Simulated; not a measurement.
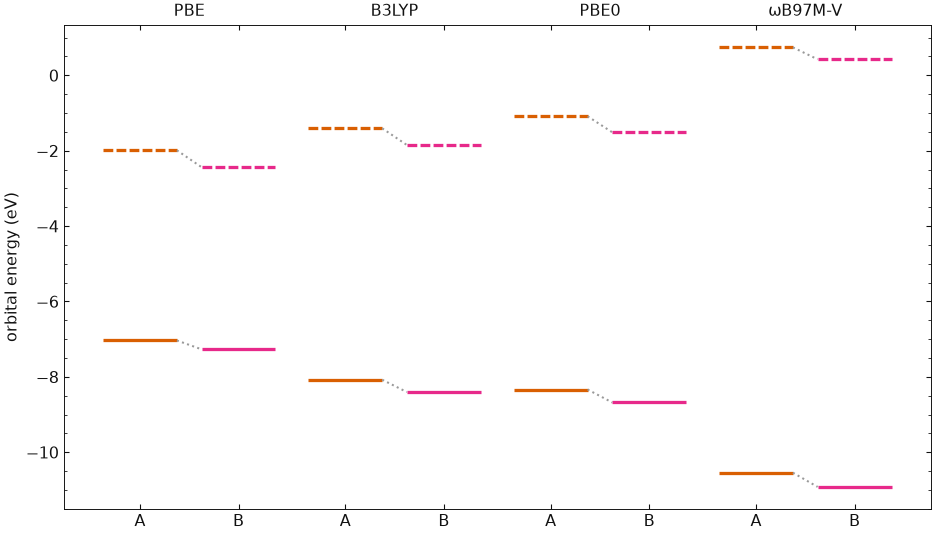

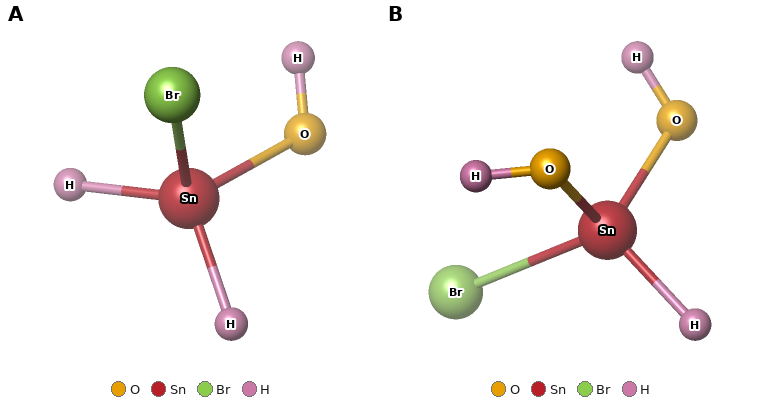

One change: A, SnH₃OBr (SMILES [OH][SnH2][Br]), becomes B, SnH₃O₂Br (SMILES [OH][SnH]([OH])[Br]). H on Sn is replaced by OH. HOMO (solid) and LUMO (dashed) computed in def2-TZVPP at PBE0-D4/def2-TZVP geometries, both minima by their frequencies, gas phase. Empty levels above zero depend strongly on the basis.

What does the change do to HOMO and LUMO?

PBE: the HOMO falls by 0.24 eV, the LUMO falls by 0.45 eV, and the separation goes from 5.05 to 4.83 eV. B3LYP: the HOMO falls by 0.33 eV, the LUMO falls by 0.44 eV, and the separation goes from 6.67 to 6.56 eV. PBE0: the HOMO falls by 0.34 eV, the LUMO falls by 0.42 eV, and the separation goes from 7.25 to 7.17 eV. ωB97M-V: the HOMO falls by 0.38 eV, the LUMO falls by 0.32 eV, and the separation goes from 11.29 to 11.35 eV.

Do the functionals agree on the effect?

They agree on the direction for both levels; the HOMO shift lies between −0.38 and −0.24 eV and the LUMO shift between −0.45 and −0.32 eV, while the separations themselves differ by up to 6.5 eV between functionals.

Caveats: core potentials past krypton; spin-orbit coupling is left out, and with Sn it can shift these values.
